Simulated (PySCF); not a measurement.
## What a change does: excited-state calculation on C₃H₇FSSi

System: C₃H₇FSSi.
Method of run 1: TDDFT HF/def2-SVPD, vertical, gas phase, core orbitals frozen in the response (PySCF 2.14.0).

The geometry comes from this level: PBE0-D3(BJ)/def2-SVP. Text and figures count atoms from 1; the logs count them from 0 in places.

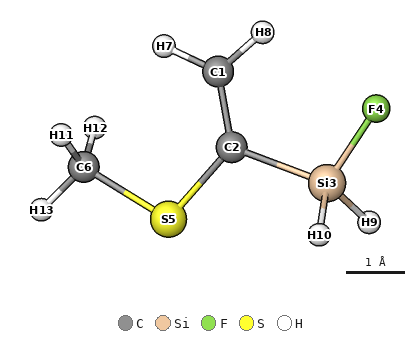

Fig. 1: The structure as given in the input (ball-and-stick view, seen at a tilt; atoms are numbered from 1 in the order of the input).

### Input file, run 1
```
{"job": {"kind": "uv", "xc": "HF", "basis": "def2-SVPD", "ip": true}, "charge": 0, "multiplicity": 1}
C     -0.337879     1.147917     0.057207
C     -0.449144    -0.186884    -0.059414
Si    -2.111435    -0.988780     0.269437
F     -3.147709     0.213283     0.634292
S      0.814904    -1.312014    -0.508103
C      2.234146    -0.243046    -0.785955
H      0.594967     1.690620    -0.120647
H     -1.209694     1.742052     0.343346
H     -2.048070    -1.920349     1.428431
H     -2.621577    -1.695034    -0.936878
H      2.032882     0.480066    -1.590350
H      2.518812     0.288729     0.134117
H      3.059496    -0.900298    -1.091115
```

The first line tells a small driver script what to run in PySCF; the rest is the geometry in Å.

Launched with:
```bash
OMP_NUM_THREADS=1 python <driver script> task.json out
```

Hardware: 1 CPU thread, shared host.

### Output (run 1)
```
final grid: 106504 points
cycle   1  E = -903.1468908565  dE =  6.354e-01  |g| = 5.708e-01  |ddm| = 4.874e+00
cycle   2  E = -903.2285753336  dE = -8.168e-02  |g| = 3.098e-01  |ddm| = 1.348e+00
cycle   3  E = -903.2471796055  dE = -1.860e-02  |g| = 7.008e-02  |ddm| = 4.682e-01
cycle   4  E = -903.2490484051  dE = -1.869e-03  |g| = 1.560e-02  |ddm| = 2.339e-01
cycle   5  E = -903.2491534042  dE = -1.050e-04  |g| = 5.094e-03  |ddm| = 5.212e-02
cycle   6  E = -903.2491704794  dE = -1.708e-05  |g| = 2.108e-03  |ddm| = 2.110e-02
cycle   7  E = -903.2491739092  dE = -3.430e-06  |g| = 6.217e-04  |ddm| = 9.710e-03
cycle   8  E = -903.2491742649  dE = -3.556e-07  |g| = 3.025e-04  |ddm| = 2.759e-03
cycle   9  E = -903.2491743188  dE = -5.396e-08  |g| = 7.589e-05  |ddm| = 1.276e-03
cycle  10  E = -903.2491743241  dE = -5.262e-09  |g| = 2.740e-05  |ddm| = 4.825e-04
cycle  11  E = -903.2491743247  dE = -6.050e-10  |g| = 1.019e-05  |ddm| = 1.436e-04
converged SCF energy = -903.2491743247

Static polarisability (au): isotropic 79.470, principal 60.750 87.205 90.457

Singlet excitations
state   eV       nm        f      main configurations
  1   5.8728    211.1   0.00163   H->L 0.55, H->L+9 0.11, H->L+13 0.09
  2   6.2481    198.4   0.33333   H->L+2 0.73, H->L+5 0.17
  3   6.7526    183.6   0.01454   H->L+1 0.54, H->L+4 0.21
  4   6.9516    178.4   0.00363   H->L+1 0.22, H->L 0.20, H->L+4 0.15
  5   7.8361    158.2   0.00401   H->L+5 0.70, H->L+2 0.20
  6   7.9303    156.3   0.01449   H-2->L+2 0.51, H-2->L+5 0.23
  7   7.9559    155.8   0.00002   H->L+3 0.37, H->L+4 0.22, H->L+6 0.15
  8   8.0948    153.2   0.02682   H->L+7 0.33, H->L+13 0.12, H->L+4 0.12
  9   8.1973    151.3   0.00710   H->L+6 0.29, H->L+7 0.22, H->L+13 0.13
 10   8.6221    143.8   0.00656   H->L+6 0.26, H->L+3 0.24, H->L+9 0.15

Triplet excitations (Tamm-Dancoff, eV): 3.2814 5.3591 6.3089 6.4827
Vertical ionisation energy (delta-SCF) = 7.5082 eV
```

For run 2 the input was changed thus:
```diff
-"xc": "HF"
+"xc": "PBE0"
```

What does this change do to the results?

The total energies belong to different methods, so their difference says nothing on which is more stable or more accurate. The HOMO goes from −8.88 to −6.54 eV. The LUMO goes from 2.14 to −0.56 eV. The lowest excitation goes from 5.87 to 4.87 eV. The strongest computed line goes from 6.25 to 5.35 eV (the strongest in each run, whichever transition that is). The method changes from HF to PBE0. The SCF takes 14 iterations against 11.

### Output (run 2)
```
coarse grid: 11936 points
cycle   1  E = -905.0733329715  dE =  3.870e-01  |g| = 5.205e-01  |ddm| = 5.079e+00
cycle   2  E = -905.0119921740  dE =  6.134e-02  |g| = 8.016e-01  |ddm| = 1.491e+00
cycle   3  E = -905.1267033233  dE = -1.147e-01  |g| = 6.985e-02  |ddm| = 8.657e-01
cycle   4  E = -905.1276684896  dE = -9.652e-04  |g| = 3.442e-02  |ddm| = 2.023e-01
cycle   5  E = -905.1279526316  dE = -2.841e-04  |g| = 1.329e-02  |ddm| = 7.538e-02
cycle   6  E = -905.1279956877  dE = -4.306e-05  |g| = 2.585e-03  |ddm| = 2.098e-02
cycle   7  E = -905.1279974059  dE = -1.718e-06  |g| = 6.653e-04  |ddm| = 8.066e-03
final grid: 106504 points
cycle   8  E = -905.2289140687  dE = -2.637e-05  |g| = 8.563e-03  |ddm| = 9.509e-02
cycle   9  E = -905.2288965482  dE =  1.752e-05  |g| = 1.154e-02  |ddm| = 2.977e-02
cycle  10  E = -905.2289332987  dE = -3.675e-05  |g| = 1.079e-03  |ddm| = 2.071e-02
cycle  11  E = -905.2289336398  dE = -3.411e-07  |g| = 3.279e-04  |ddm| = 2.854e-03
cycle  12  E = -905.2289336656  dE = -2.585e-08  |g| = 9.912e-05  |ddm| = 6.809e-04
cycle  13  E = -905.2289336678  dE = -2.116e-09  |g| = 4.215e-05  |ddm| = 2.556e-04
cycle  14  E = -905.2289336682  dE = -4.904e-10  |g| = 5.627e-06  |ddm| = 1.034e-04
converged SCF energy = -905.2289336682

Static polarisability (au): isotropic 84.633, principal 63.541 90.741 99.616

Singlet excitations
state   eV       nm        f      main configurations
  1   4.8712    254.5   0.00223   H->L+1 0.94
  2   5.3505    231.7   0.17511   H->L 0.92
  3   5.8798    210.9   0.00479   H->L+2 0.96
  4   6.1975    200.1   0.00015   H->L+3 0.83
  5   6.6616    186.1   0.00799   H->L+4 0.71, H->L+5 0.15, H->L+3 0.09
  6   6.9015    179.6   0.00007   H->L+5 0.75, H->L+4 0.18
  7   6.9997    177.1   0.00495   H-2->L 0.91
  8   7.0738    175.3   0.00588   H->L+8 0.60, H-1->L+1 0.12, H->L+7 0.10
  9   7.1733    172.8   0.02086   H->L+6 0.90
 10   7.1943    172.3   0.00273   H-1->L+1 0.50, H->L+7 0.40

Triplet excitations (Tamm-Dancoff, eV): 3.5471 4.5963 5.6495 5.9434
Vertical ionisation energy (delta-SCF) = 8.4873 eV
```

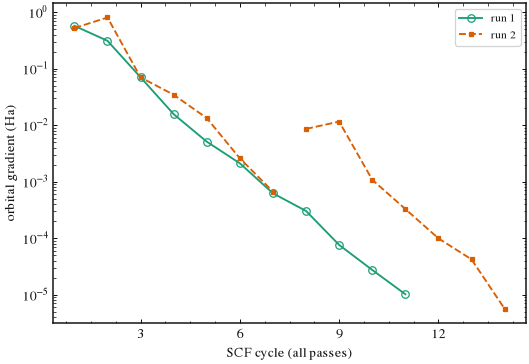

Fig. 2: Convergence of the two runs: orbital gradient against the SCF cycle. A break in a curve parts two SCF passes (coarse and final grid). Run 1 takes 11 cycles in all, and run 2 takes 14.

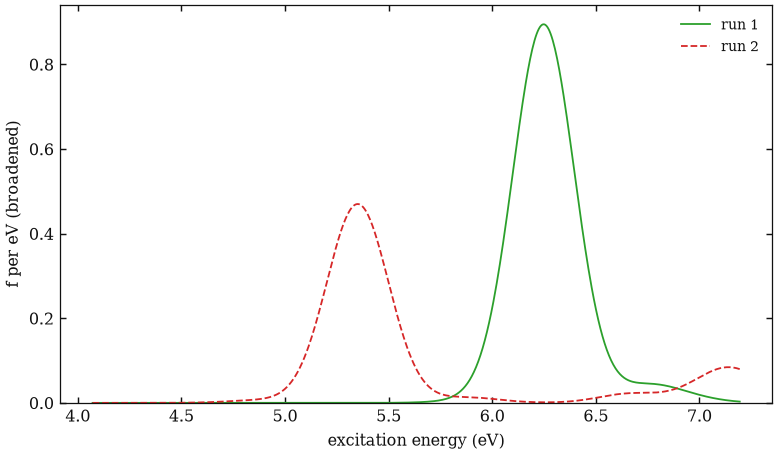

Fig. 3: Absorption of the two runs from their computed states, each broadened by a Gaussian of 0.35 eV full width; the range ends where the shorter list of states ends.

### The two runs side by side

| quantity | run 1 | run 2 |
| --- | --- | --- |
| outcome | converged | converged |
| total energy (hartree) | −903.249174 | −905.228934 |
| HOMO (eV) | −8.88 | −6.54 |
| LUMO (eV) | 2.14 | −0.56 |
| dipole moment (D) | 2.32 | 2.32 |
| lowest excitation (eV) | 5.87 | 4.87 |
| SCF iterations | 11 | 14 |
| strongest computed line (eV) | 6.25 | 5.35 |
| basis functions | 190 | 190 |
| wall time (shared host) | 32 s | 66 s |

Hardware for the timed runs behind this: one thread of Arm Neoverse V1. The machines were shared with other jobs.
